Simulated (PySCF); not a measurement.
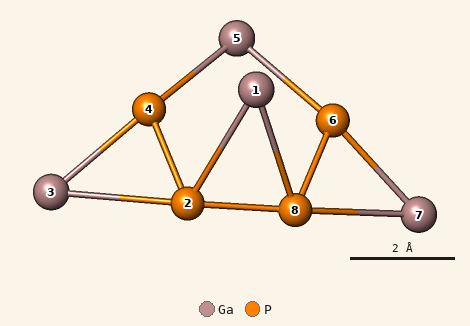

Figure 1. The structure as given in the input (ball-and-stick view, seen at a tilt; atoms are numbered from 1 in the order of the input). Sticks mark near contacts. Bond lengths as drawn: Ga–P 2.49 to 2.77 Å and P–P 2.11 to 2.14 Å.

Ga4P4: NMR shielding calculation

- system: Ga4P4
- method: GIAO PBE0/pcSseg-1 NMR shielding, non-relativistic, gas phase (PySCF 2.14.0)

The geometry comes from this level: GFN2-xTB. Figures and captions count atoms from 1; the log counts them from 0 in places.

### Input file
```
{"job": {"kind": "nmr", "xc": "PBE0", "basis": "pcSseg-1"}, "charge": 0, "multiplicity": 1}
Ga     0.788573     1.696669     0.995321
P      0.750469     0.385344    -1.449874
Ga     2.865617    -1.194654    -2.152650
P      1.770979    -0.762990     0.038554
Ga     0.270332    -1.664601     2.061108
P     -1.527098     0.106801     1.175004
Ga    -3.736164     0.538461     0.116165
P     -1.182710     0.894969    -0.783627
```

The first line tells a small driver script what to run in PySCF; the rest is the geometry in Å.

Launched with:
```bash
OMP_NUM_THREADS=1 python <driver script> task.json out
```

### The program's output
```
coarse grid: 55312 points
cycle   1  E = -9062.3357587644  dE = -1.493e+00  |g| = 1.725e+00  |ddm| = 4.175e+00
cycle   2  E = -9062.1145651499  dE =  2.212e-01  |g| = 1.980e+00  |ddm| = 2.745e+00
cycle   3  E = -9062.5311946243  dE = -4.166e-01  |g| = 2.883e-01  |ddm| = 1.895e+00
cycle   4  E = -9062.5468542291  dE = -1.566e-02  |g| = 1.896e-01  |ddm| = 6.992e-01
cycle   5  E = -9062.5579410486  dE = -1.109e-02  |g| = 5.942e-02  |ddm| = 3.369e-01
cycle   6  E = -9062.5592724884  dE = -1.331e-03  |g| = 9.149e-03  |ddm| = 1.049e-01
cycle   7  E = -9062.5592980873  dE = -2.560e-05  |g| = 4.195e-03  |ddm| = 2.067e-02
cycle   8  E = -9062.5593024438  dE = -4.356e-06  |g| = 7.805e-04  |ddm| = 7.367e-03
final grid: 100864 points
cycle   9  E = -9062.5592872475  dE =  2.966e-07  |g| = 1.287e-03  |ddm| = 3.483e-03
cycle  10  E = -9062.5592854458  dE =  1.802e-06  |g| = 2.560e-03  |ddm| = 6.255e-03
cycle  11  E = -9062.5592876751  dE = -2.229e-06  |g| = 5.833e-04  |ddm| = 4.519e-03
cycle  12  E = -9062.5592878097  dE = -1.346e-07  |g| = 4.273e-05  |ddm| = 9.363e-04
cycle  13  E = -9062.5592878100  dE = -2.983e-10  |g| = 3.262e-05  |ddm| = 1.054e-04
cycle  14  E = -9062.5592878105  dE = -4.329e-10  |g| = 6.400e-06  |ddm| = 6.267e-05
```

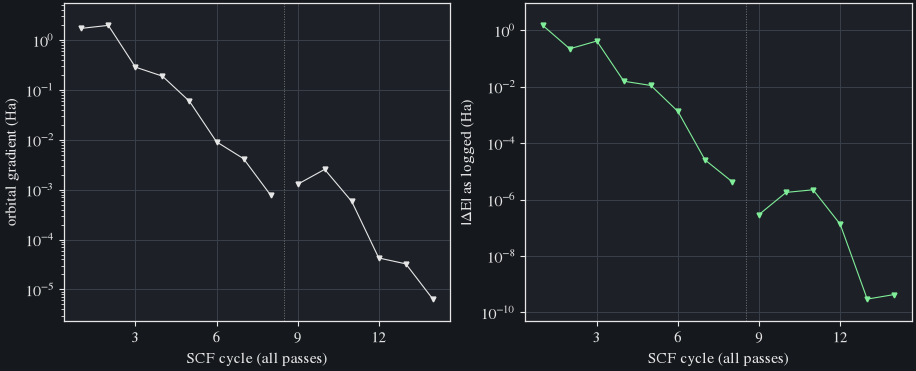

Figure 2. Convergence of the self-consistent field: orbital gradient and size of the energy change against the SCF cycle. The dotted line marks the change from a coarse to the final integration grid. The first 8 cycles use a coarse grid, the final grid takes over at cycle 9, and the field converges after 14 cycles in all.

```
converged SCF energy = -9062.5592878105

GIAO shielding tensors (ppm)
atom      isotropic    diamagn.    paramagn.     s11        s22        s33       span
  0 Ga    2160.384    2638.417    -478.033   1927.569   2111.072   2442.510    514.940
  1 P     -296.074     965.955   -1262.029   -720.933   -444.067    276.778    997.711
  2 Ga    1482.520    2635.955   -1153.435   1002.291   1154.351   2290.919   1288.628
  3 P     -220.391     967.649   -1188.039   -637.109   -305.005    280.942    918.052
  4 Ga    1425.878    2632.680   -1206.803    919.320   1313.643   2044.670   1125.350
  5 P     -219.836     967.648   -1187.484   -637.532   -303.547    281.571    919.103
  6 Ga    1482.955    2635.963   -1153.008   1003.648   1154.586   2290.632   1286.984
  7 P     -294.742     965.954   -1260.697   -718.905   -442.263    276.941    995.847
```

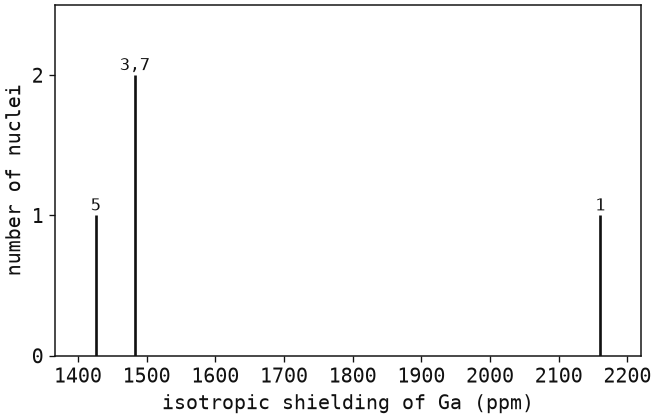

Figure 3. Isotropic shieldings of the gallium nuclei in this fixed geometry, labelled by atom number; shielding grows to the right, so chemical shift grows to the left. The least shielded is Ga5 (1425.9 ppm), the most shielded Ga1 (2160.4 ppm).

### Summary

```tsv
quantity	value
outcome	converged
total energy	−9062.559288 hartree
HOMO	−5.51 eV
LUMO	−3.02 eV
dipole moment	1.22 D
isotropic shielding, Ga	1425.9 to 2160.4 ppm
isotropic shielding, P	−296.1 to −219.8 ppm
hardware	1 CPU thread, shared host
wall time	1.8 min
peak memory	1.6 GiB
```

### Notes

Spin–orbit coupling is left out, which matters for the heavy atoms.

Hardware used: one thread of Arm Neoverse V2. The machine was shared with other jobs.
